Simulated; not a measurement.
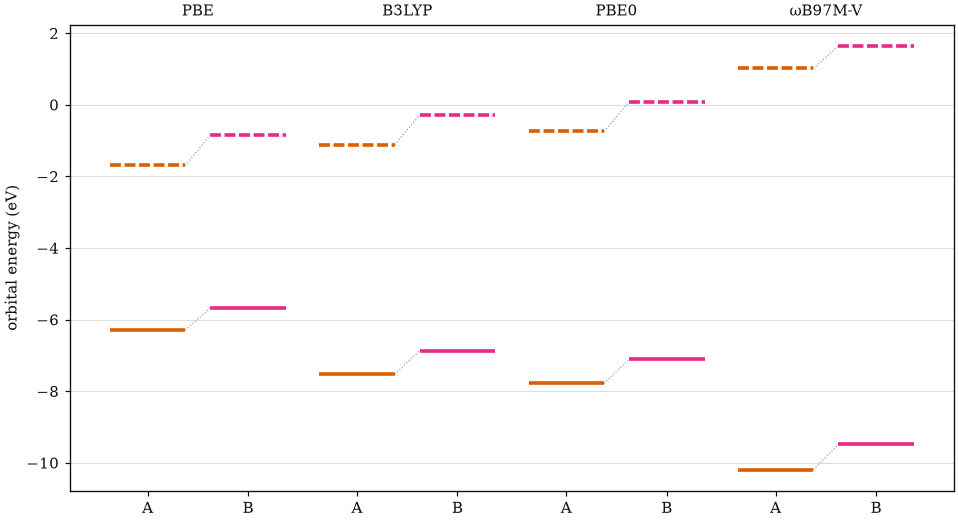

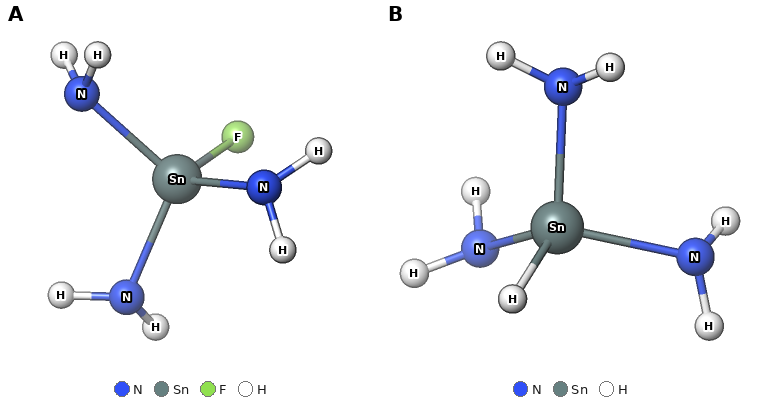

One change: A, SnN₃H₆F (SMILES [NH2][Sn]([NH2])([NH2])[F]), becomes B, SnN₃H₇ (SMILES [NH2][SnH]([NH2])[NH2]). F on Sn is replaced by H. HOMO (solid) and LUMO (dashed) computed in def2-TZVPP at PBE0-D4/def2-TZVP geometries, both minima by their frequencies, gas phase. Empty levels above zero depend strongly on the basis.

What does the change do to HOMO and LUMO?

Answer. PBE: the HOMO rises by 0.62 eV, the LUMO rises by 0.86 eV, and the separation goes from 4.60 to 4.84 eV. B3LYP: the HOMO rises by 0.66 eV, the LUMO rises by 0.83 eV, and the separation goes from 6.41 to 6.59 eV. PBE0: the HOMO rises by 0.67 eV, the LUMO rises by 0.83 eV, and the separation goes from 7.04 to 7.19 eV. ωB97M-V: the HOMO rises by 0.70 eV, the LUMO rises by 0.63 eV, and the separation goes from 11.20 to 11.13 eV.

Do the functionals agree on the effect?

Answer. They agree on the direction for both levels; the HOMO shift lies between 0.62 and 0.70 eV and the LUMO shift between 0.63 and 0.86 eV, while the separations themselves differ by up to 6.6 eV between functionals.

Note: core potentials past krypton; spin-orbit coupling is left out, and with Sn it can shift these values.
